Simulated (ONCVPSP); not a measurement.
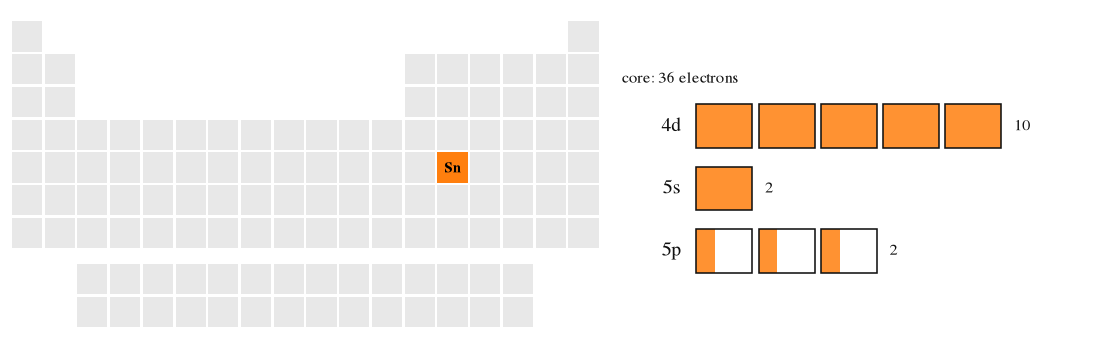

Left, the place of tin in the periodic table; right, the valence shells of the reference configuration: a box for each of the 2l + 1 orbitals, shaded by the share of the shell that is filled, with the electron count at the right.

# Pseudopotential generation for Sn

- system: tin (Sn, Z = 50), core [Kr], reference valence 4d10 5s2 5p2, valence charge 14.
- method: ONCV potential, PBE, scalar-relativistic, made with ONCVPSP 4.0.1

### The input
```
# ATOM AND REFERENCE CONFIGURATION
# atsym  z   nc   nv     iexc    psfile
  Sn 50.00    8    3        4      upf
#
#   n    l    f
    1    0    2.00
    2    0    2.00
    2    1    6.00
    3    0    2.00
    3    1    6.00
    3    2   10.00
    4    0    2.00
    4    1    6.00
    4    2   10.00
    5    0    2.00
    5    1    2.00
#
# PSEUDOPOTENTIAL AND OPTIMIZATION
# lmax
    2
#
#   l,   rc,      ep,       ncon, nbas, qcut
    0    2.00    0.00    4    7    4.00
    1    2.15    0.00    4    9    4.10
    2    1.45    0.00    4    8   12.30
#
# LOCAL POTENTIAL
# lloc, lpopt,  rc(5),   dvloc0
    4    5    0.95    3.00
#
# VANDERBILT-KLEINMAN-BYLANDER PROJECTORs
# l, nproj, debl
    0    1    1.50
    1    2    2.70
    2    1    2.20
#
# MODEL CORE CHARGE
# icmod, fcfact, rcfact
    1    0.25    0.00
#
# LOG DERIVATIVE ANALYSIS
# epsh1, epsh2, depsh
   -2.00    5.00    0.02
#
# OUTPUT GRID
# rlmax, drl
    6.00    0.01
#
# TEST CONFIGURATIONS
# ncnf
    4
# nvcnf
#   n    l    f
    3
    4    2   10.00
    5    0    2.00
    5    1    1.00
#
    3
    4    2   10.00
    5    0    2.00
    5    1    0.00
#
    3
    4    2   10.00
    5    0    1.00
    5    1    0.00
#
    3
    4    2   10.00
    5    0    2.00
    5    1    1.50
#
```

Hardware: 1 CPU thread, shared host.

Launched with:
```bash
oncvpsp.x < Sn.dat > Sn.out
```

### The program's output (extracts)
```
ONCVPSP  (Optimized Norm-Conservinng Vanderbilt PSeudopotential)
scalar-relativistic version 4.0.1

#   n    l    f        energy (Ha)
    1    0    2.00    -1.0662547E+03
    2    0    2.00    -1.6096598E+02
    2    1    6.00    -1.4449653E+02
    3    0    2.00    -3.1062333E+01
    3    1    6.00    -2.5680795E+01
    3    2   10.00    -1.7397997E+01
    4    0    2.00    -4.9218508E+00
    4    1    6.00    -3.2964217E+00
    4    2   10.00    -9.4956597E-01
    5    0    2.00    -3.8767815E-01
    5    1    2.00    -1.3576403E-01

Reference configufation results
  iterations    25
  all-electron total energy (Ha)   -6.17720227D+03

Begin loop to  construct optimized pseudo wave functions
and semi-local pseudopoentials for all angular momenta

Calculating optimized projector #   1

 for l=   0

    Fraction of norm inside rc  0.356130
    Optimizing pswf for qcut=   4.01 a_B^-1,  ecut=   8.03 Ha
    Residual kinetic energy error=  1.12D-04 Ha
 ERROR pspot:  first pseudo wave function has node,          program will stop
 ERROR pspot: try changing psp parameters for this l
```

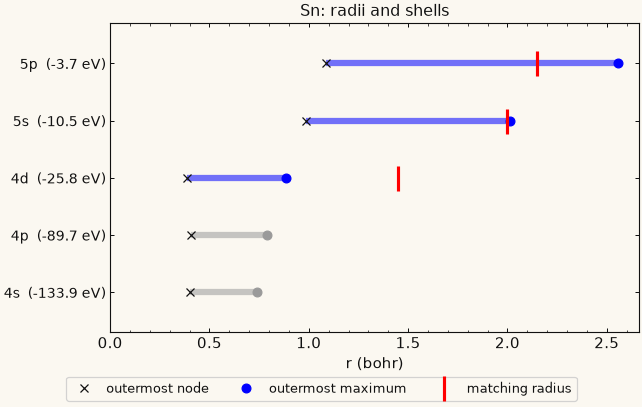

Outer shells of the all-electron reference atom: each bar runs from the outermost node (or the nucleus) to the outermost maximum of u(r); the tick is the radius chosen for the pseudo-wave. Shells without a tick have no pseudo-wave of their own. Levels, nodes and maxima are from ld1.x, scalar-relativistic.

- Radii against the shells: 4d: 1.45 bohr, outside the maximum; 5s: 2.00 bohr, between node and maximum; 5p: 2.15 bohr, between node and maximum.

### What the run reported

```tsv
quantity	value
outcome	ended with an error
```

### What went wrong

The generator stopped with the message “ERROR pspot: first pseudo wave function has node, program will stop”. In words: the optimised pseudo-wave of the first projector has a node, so the radial equation cannot be inverted for a potential. It was at work on the s channel when it stopped.

Time and hardware: the ONCVPSP run behind this lasted 0.32 s of wall time on one thread (processor not recorded).
